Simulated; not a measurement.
**Geometry relaxation, with input and output: ZnH2Cl2**

ZnH2Cl2, computed with RKS BHLYP-D4/def2-SVP.

The input holds or restrains some coordinates. It belongs to a series of runs on one base structure; here: pulled along the bonds that form and break, towards end A. Figures and captions count atoms from 1; the log counts them from 0 in places.

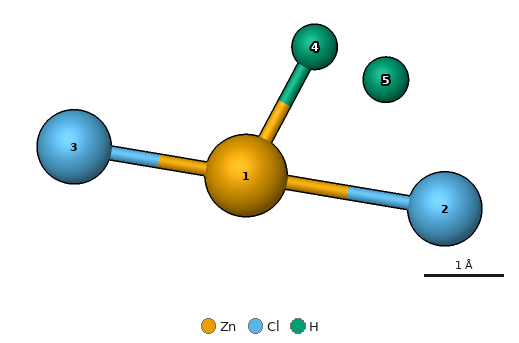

**Figure 1.** The structure as given in the input (ball-and-stick view, seen at an oblique angle; atoms are numbered from 1 in the order of the input). Sticks mark near contacts.

### The input
```yaml
crystal:
  periodic: [false, false, false]
  atoms:
    - { symbol: Zn, position_ang: [0.0, 0.0, 0.0] }
    - { symbol: Cl, position_ang: [0.0, 0.0, 2.59] }
    - { symbol: Cl, position_ang: [0.0, 0.0, -2.24] }
    - { symbol: H, position_ang: [-1.7746, 0.0, 0.5897] }
    - { symbol: H, position_ang: [-1.5103, 0.0, 1.5637] }
basis:
  gaussian: { orbitals: def2-SVP }
hamiltonian:
  xc: { name: BHLYP }
  dispersion: d4
relax:
  f_tol: 0.15
  max_steps: 25
  restrain:
    - { distance: [0, 3], at: 2.77, k: 30.0 }
    - { distance: [4, 1], at: 2.57, k: 30.0 }
    - { distance: [0, 1], at: 2.24, k: 30.0 }
    - { distance: [4, 3], at: 0.66, k: 30.0 }
output:
  orbitals: {}
```

Launch command:
```bash
dft run input.yaml --threads 1 --pin off --max-ram 2048MiB --backend cpu --events-out ev --progress --plain --runs-dir out
```

### Log
```
The last accepted step is kept in [file] (removed where the run ends without a failure and the disk answers)
Engine: dft, aarch64-unknown-linux-gnu
Functional definition: BHLYP
  parameter a = 0.5
  exchange = (1 - a)*b88_x + a*exact_x
  correlation = lyp_c
768 factors; integrals over basis functions are off by at most 3.7e-4 eV
mean field evaluation 1: about -73480.0587 eV, gradient 2.7e1 eV
mean field evaluation 2: about -73480.0538 eV, gradient 3.0e1 eV
mean field evaluation 4: about -73481.9118 eV, gradient 7.5e-1 eV
mean field evaluation 8: about -73482.0252 eV, gradient 8.9e-2 eV
mean field evaluation 16: about -73482.0252 eV, gradient 6.9e-5 eV
mean field -73482.02524123 eV, -2700.4146197095 hartree, gradient 6.9e-5 eV, S^2 0.000000; 0 other end points of the search recorded, 0 dependent functions left out
the calculation of the forces begins
reference -73482.02539546 eV, -2700.4146253774 hartree; 33, 33 occupied and 44, 44 virtual orbitals, 768 factors
relax step   1: F+E_penalty+E_count = -73482.17297477 eV  Δ(F+E_penalty+E_count) = +0.000e0 eV  max|allowed force component| = 2.717e0 eV/Å  E_restraint = 24.11938448 eV  max|allowed force component, restraints' pulls added| = 2.537e1 eV/Å  Δτ_max = 0.0000 Å  (29 SCF iters, accepted)
  distance Zn 0 - H 3 = 1.8700 Å
  distance H 4 - Cl 1 = 1.8260 Å
  distance Zn 0 - Cl 1 = 2.5900 Å
  distance H 4 - H 3 = 1.0092 Å
these checks for a lower state are left out or cut short: starts, cluster_reference, orbital_swaps, neighbouring_geometries, increment
768 factors; integrals over basis functions are off by at most 4.5e-4 eV
mean field -73482.78498186 eV, -2700.4425396627 hartree, gradient 5.4e-5 eV, S^2 0.000000; 0 other end points of the search recorded, 0 dependent functions left out
the calculation of the forces begins
reference -73482.78513611 eV, -2700.4425453314 hartree; 33, 33 occupied and 44, 44 virtual orbitals, 768 factors
relax step   2: F+E_penalty+E_count = -73482.91486961 eV  Δ(F+E_penalty+E_count) = -7.419e-1 eV  max|allowed force component| = 2.076e0 eV/Å  E_restraint = 9.65310219 eV  max|allowed force component, restraints' pulls added| = 1.582e1 eV/Å  Δτ_max = 0.1949 Å  (33 SCF iters, accepted)
  distance Zn 0 - H 3 = 2.2006 Å
  distance H 4 - Cl 1 = 2.0994 Å
  distance Zn 0 - Cl 1 = 2.5232 Å
  distance H 4 - H 3 = 0.7929 Å
these checks for a lower state are left out or cut short: starts, cluster_reference, orbital_swaps, neighbouring_geometries, increment
768 factors; integrals over basis functions are off by at most 5.1e-4 eV
mean field evaluation 32: about -73483.1795 eV, gradient 7.6e-6 eV
mean field -73483.17951222 eV, -2700.4570383862 hartree, gradient 1.7e-5 eV, S^2 0.000000; 0 other end points of the search recorded, 0 dependent functions left out
the calculation of the forces begins
reference -73483.17966579 eV, -2700.4570440296 hartree; 33, 33 occupied and 44, 44 virtual orbitals, 768 factors
relax step   3: F+E_penalty+E_count = -73483.30865821 eV  Δ(F+E_penalty+E_count) = -3.938e-1 eV  max|allowed force component| = 3.185e0 eV/Å  E_restraint = 1.67658261 eV  max|allowed force component, restraints' pulls added| = 8.619e0 eV/Å  Δτ_max = 0.1945 Å  (32 SCF iters, accepted)
  distance Zn 0 - H 3 = 2.5216 Å
  distance H 4 - Cl 1 = 2.3932 Å
  distance Zn 0 - Cl 1 = 2.3753 Å
  distance H 4 - H 3 = 0.6831 Å
these checks for a lower state are left out or cut short: starts, cluster_reference, orbital_swaps, neighbouring_geometries, increment
768 factors; integrals over basis functions are off by at most 4.8e-4 eV
mean field -73483.74338049 eV, -2700.4777601626 hartree, gradient 2.0e-5 eV, S^2 0.000000; 0 other end points of the search recorded, 0 dependent functions left out
the calculation of the forces begins
reference -73483.74353347 eV, -2700.4777657849 hartree; 33, 33 occupied and 44, 44 virtual orbitals, 768 factors
relax step   4: F+E_penalty+E_count = -73483.87534925 eV  Δ(F+E_penalty+E_count) = -5.667e-1 eV  max|allowed force component| = 3.092e0 eV/Å  E_restraint = 0.02482612 eV  max|allowed force component, restraints' pulls added| = 2.377e0 eV/Å  Δτ_max = 0.1949 Å  (30 SCF iters, accepted)
  distance Zn 0 - H 3 = 2.7427 Å
  distance H 4 - Cl 1 = 2.5634 Å
  distance Zn 0 - Cl 1 = 2.2187 Å
  distance H 4 - H 3 = 0.6804 Å
these checks for a lower state are left out or cut short: starts, cluster_reference, orbital_swaps, neighbouring_geometries, increment
768 factors; integrals over basis functions are off by at most 4.8e-4 eV
mean field -73483.93606400 eV, -2700.4848411510 hartree, gradient 2.1e-5 eV, S^2 0.000000; 0 other end points of the search recorded, 0 dependent functions left out
the calculation of the forces begins
reference -73483.93621778 eV, -2700.4848468024 hartree; 33, 33 occupied and 44, 44 virtual orbitals, 768 factors
relax step   5: F+E_penalty+E_count = -73484.07092601 eV  Δ(F+E_penalty+E_count) = -1.956e-1 eV  max|allowed force component| = 1.306e0 eV/Å  E_restraint = 0.10174853 eV  max|allowed force component, restraints' pulls added| = 1.111e0 eV/Å  Δτ_max = 0.1666 Å  (30 SCF iters, accepted)
  distance Zn 0 - H 3 = 2.7738 Å
  distance H 4 - Cl 1 = 2.5743 Å
  distance Zn 0 - Cl 1 = 2.2028 Å
  distance H 4 - H 3 = 0.7333 Å
these checks for a lower state are left out or cut short: starts, cluster_reference, orbital_swaps, neighbouring_geometries, increment
768 factors; integrals over basis functions are off by at most 4.9e-4 eV
mean field -73483.95671713 eV, -2700.4856001397 hartree, gradient 2.0e-5 eV, S^2 0.000000; 0 other end points of the search recorded, 0 dependent functions left out
the calculation of the forces begins
reference -73483.95687033 eV, -2700.4856057697 hartree; 33, 33 occupied and 44, 44 virtual orbitals, 768 factors
relax step   6: F+E_penalty+E_count = -73484.08959093 eV  Δ(F+E_penalty+E_count) = -1.866e-2 eV  max|allowed force component| = 1.194e0 eV/Å  E_restraint = 0.12740320 eV  max|allowed force component, restraints' pulls added| = 1.637e0 eV/Å  Δτ_max = 0.1951 Å  (30 SCF iters, rejected (line search))
  distance Zn 0 - H 3 = 2.7666 Å
  distance H 4 - Cl 1 = 2.5884 Å
  distance Zn 0 - Cl 1 = 2.2021 Å
  distance H 4 - H 3 = 0.7419 Å
these checks for a lower state are left out or cut short: starts, cluster_reference, orbital_swaps, neighbouring_geometries, increment
768 factors; integrals over basis functions are off by at most 4.9e-4 eV
mean field evaluation 64: about -73483.9452 eV, gradient 1.2e-5 eV
mean field -73483.94520523 eV, -2700.4851770852 hartree, gradient 2.1e-5 eV, S^2 0.000000; 0 other end points of the search recorded, 0 dependent functions left out
the calculation of the forces begins
reference -73483.94535843 eV, -2700.4851827150 hartree; 33, 33 occupied and 44, 44 virtual orbitals, 768 factors
relax step   7: F+E_penalty+E_count = -73484.07880688 eV  Δ(F+E_penalty+E_count) = -7.881e-3 eV  max|allowed force component| = 1.230e0 eV/Å  E_restraint = 0.08330205 eV  max|allowed force component, restraints' pulls added| = 3.955e-1 eV/Å  Δτ_max = 0.0974 Å  (31 SCF iters, accepted)
  distance Zn 0 - H 3 = 2.7700 Å
  distance H 4 - Cl 1 = 2.5774 Å
  distance Zn 0 - Cl 1 = 2.2008 Å
  distance H 4 - H 3 = 0.7230 Å
these checks for a lower state are left out or cut short: starts, cluster_reference, orbital_swaps, neighbouring_geometries, increment
768 factors; integrals over basis functions are off by at most 5.0e-4 eV
mean field -73483.94155741 eV, -2700.4850430303 hartree, gradient 2.1e-5 eV, S^2 0.000000; 0 other end points of the search recorded, 0 dependent functions left out
the calculation of the forces begins
reference -73483.94171007 eV, -2700.4850486404 hartree; 33, 33 occupied and 44, 44 virtual orbitals, 768 factors
relax step   8: F+E_penalty+E_count = -73484.07416136 eV  Δ(F+E_penalty+E_count) = +4.646e-3 eV  max|allowed force component| = 1.246e0 eV/Å  E_restraint = 0.07257107 eV  max|allowed force component, restraints' pulls added| = 1.668e-2 eV/Å  Δτ_max = 0.0899 Å  (31 SCF iters, accepted)
```

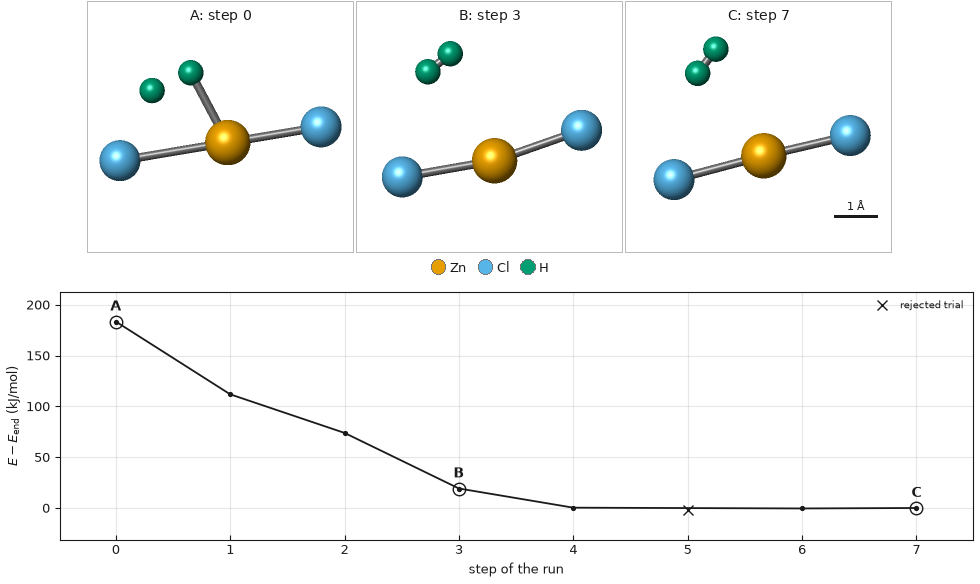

**Figure 2.** Frames of the restrained relaxation (ball-and-stick view, seen at a tilt) above the curves, on which the letters mark them (the first geometry is step 0 here and step 1 in the log).

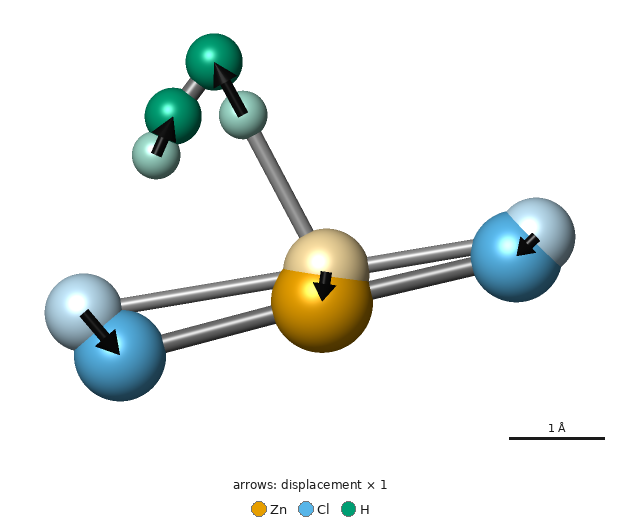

**Figure 3.** Start (faint) and end (solid) with the displacements as black arrows, at true length (ball-and-stick view, seen at a tilt). The two geometries are laid on each other by the best rigid fit. H4 moves most after the best rigid fit: 0.64 Å. By element the largest moves are H 0.64 Å, Cl 0.59 Å, Zn 0.32 Å. Among the contacts that change: Zn1–H4 1.870 → 2.769 Å, Zn1–Cl2 2.590 → 2.201 Å, H4–H5 1.009 → 0.717 Å, Zn1–Cl3 2.240 → 2.102 Å. New bonds form: H4–H5 (1.01 → 0.72 Å). The energy falls by 183.4 kJ/mol in 7 geometry steps. The largest force component goes from 2.7 to 1.2 eV/Å. The line search rejected the trial step at point 5 (counted from 0) and went back. (Atoms are counted from 1 in the order of the input.)

```
  distance Zn 0 - H 3 = 2.7687 Å
  distance H 4 - Cl 1 = 2.5782 Å
  distance Zn 0 - Cl 1 = 2.2006 Å
  distance H 4 - H 3 = 0.7167 Å
768 factors; integrals over basis functions are off by at most 5.0e-4 eV
mean field -73483.94155741 eV, -2700.4850430303 hartree, gradient 2.1e-5 eV, S^2 0.000000; 1 other end points of the search recorded, 0 dependent functions left out
the calculation of the forces begins
reference -73483.94171007 eV, -2700.4850486404 hartree; 33, 33 occupied and 44, 44 virtual orbitals, 768 factors
Total energy: -73484.07431402 eV, -2700.4899217456 hartree
Atom 0 at     0.303906     0.000000     0.102441 Å, force     0.080718    -0.000000     1.189046 eV/Å
Atom 1 at     0.496048     0.000000     2.294618 Å, force     0.117738     0.000000    -1.089745 eV/Å
Atom 2 at     0.180969    -0.000000    -1.996062 Å, force    -0.001483     0.000000    -0.001058 eV/Å
Atom 3 at    -2.378059     0.000000     0.789821 Å, force    -1.136801    -0.000000    -1.246319 eV/Å
Atom 4 at    -1.887764    -0.000000     1.312582 Å, force     0.939828     0.000000     1.148075 eV/Å
Dipole moment:    -0.036643     0.000000    -0.058266 e Å
```

### Trajectory as extended XYZ (Å, eV, eV/Å), 8 frames, from step=1 to step=8
```
5
Properties=species:S:1:pos:R:3:forces:R:3 step=1 energy=-73482.17297
Zn    0.0000    0.0000    0.0000   -0.4377   0.0000   0.5425
Cl    0.0000    0.0000    2.5900    0.5940   0.0000  -1.3823
Cl    0.0000    0.0000   -2.2400    0.2547   0.0000   1.5520
H    -1.7746    0.0000    0.5897   -0.2265   0.0000   2.0049
H    -1.5103    0.0000    1.5637   -0.1845   0.0000  -2.7171
5
Properties=species:S:1:pos:R:3:forces:R:3 step=2 energy=-73482.91487
Zn    0.1617    0.0000    0.0396   -0.3761   0.0000   0.9416
Cl    0.1269    0.0000    2.5626    0.9526   0.0000  -2.0760
Cl    0.0049    0.0000   -2.2191    0.2174   0.0000   1.8844
H    -1.9396    0.0000    0.6934   -0.2782   0.0000   0.3729
H    -1.6388    0.0000    1.4270   -0.5157   0.0000  -1.1229
5
Properties=species:S:1:pos:R:3:forces:R:3 step=3 energy=-73483.30866
Zn    0.3379    0.0000    0.1074   -0.5565   0.0000   0.3930
Cl    0.2910    0.0000    2.4822    0.6085   0.0000  -2.1678
Cl    0.0091    0.0000   -2.1667    0.3832   0.0000   2.1281
H    -2.1055    0.0000    0.7306   -1.6919   0.0000  -3.1846
H    -1.8175    0.0000    1.3500    1.2567   0.0000   2.8313
5
Properties=species:S:1:pos:R:3:forces:R:3 step=4 energy=-73483.87535
Zn    0.4173    0.0000    0.1253   -0.3924   0.0000   0.3350
Cl    0.4283    0.0000    2.3439    0.3666   0.0000  -1.2566
Cl    0.0515    0.0000   -2.0270    0.2733   0.0000   1.0930
H    -2.2571    0.0000    0.7337   -1.8315   0.0000  -3.0916
H    -1.9249    0.0000    1.3275    1.5839   0.0000   2.9202
5
Properties=species:S:1:pos:R:3:forces:R:3 step=5 energy=-73484.07093
Zn    0.3692    0.0000    0.1527   -0.0696   0.0000   1.3056
Cl    0.4932    0.0000    2.3520    0.2086   0.0000  -1.1199
Cl    0.0132    0.0000   -1.9129    0.0803   0.0000  -0.1457
H    -2.3488    0.0000    0.7062   -0.6118   0.0000  -0.6833
H    -1.8116    0.0000    1.2053    0.3924   0.0000   0.6434
5
Properties=species:S:1:pos:R:3:forces:R:3 step=6 energy=-73484.08959 accepted=F
Zn    0.3739    0.0000    0.1030   -0.0890   0.0000   1.1943
Cl    0.4773    0.0000    2.3026    0.2332   0.0000  -1.1029
Cl    0.1181    0.0000   -1.9869    0.0561   0.0000   0.0479
H    -2.3215    0.0000    0.7265   -0.3744   0.0000  -0.4784
H    -1.9327    0.0000    1.3583    0.1741   0.0000   0.3391
5
Properties=species:S:1:pos:R:3:forces:R:3 step=7 energy=-73484.07881
Zn    0.3369    0.0000    0.1279   -0.0010   0.0000   1.2301
Cl    0.4952    0.0000    2.3230    0.1625   0.0000  -1.0975
Cl    0.0994    0.0000   -1.9582    0.0404   0.0000  -0.0574
H    -2.3627    0.0000    0.7487   -0.9357   0.0000  -1.0198
H    -1.8537    0.0000    1.2621    0.7339   0.0000   0.9446
5
Properties=species:S:1:pos:R:3:forces:R:3 step=8 energy=-73484.07416
Zn    0.3039    0.0000    0.1024    0.0807   0.0000   1.1890
Cl    0.4960    0.0000    2.2946    0.1177   0.0000  -1.0897
Cl    0.1810    0.0000   -1.9961   -0.0015   0.0000  -0.0011
H    -2.3781    0.0000    0.7898   -1.1368   0.0000  -1.2463
H    -1.8878    0.0000    1.3126    0.9398   0.0000   1.1481
```

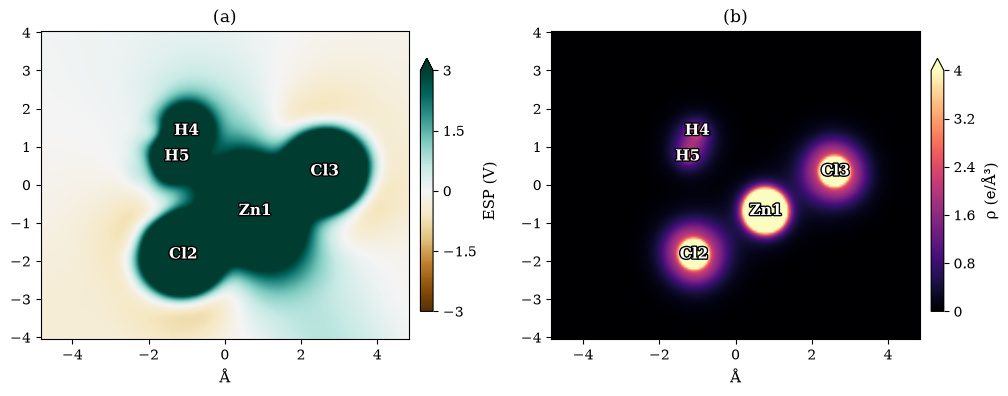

**Figure 4.** (a) electrostatic potential; (b) electron density on the molecular plane. The section cuts through Zn, Cl and H sites. Zn1···H5 (2.50 Å): ρ is about 0.1 e/Å³ halfway, with its minimum of 0.08 e/Å³ about 1.4 Å from Zn; a non-bonded, intermolecular contact. H–H (0.72 Å): ρ is about 1.8 e/Å³ halfway. Zn–Cl (2.20 Å): ρ is about 0.58 e/Å³ halfway.

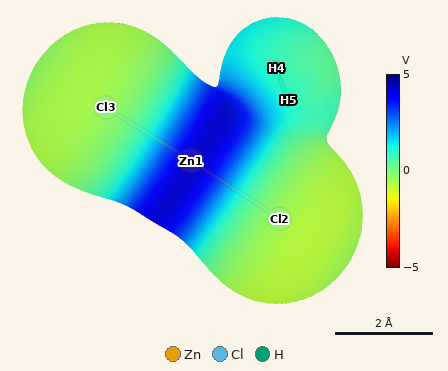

**Figure 5.** The molecular electrostatic potential painted on the density surface at 0.004 e/bohr³, seen at a tilt; the colour scale runs from red (negative) to blue (positive).

### Results in brief

- outcome: converged under the restraints of the input
- total energy: −73484.0743 eV
- mean-field energy: −73483.9417 eV
- largest force (length of the vector) at the end, held atoms and coordinates included: 1.687 eV/Å
- hardware: 1 thread of Arm Neoverse V1, 24 GiB of memory available, shared host
- wall time: 26 s
- peak memory: 0.17 GiB
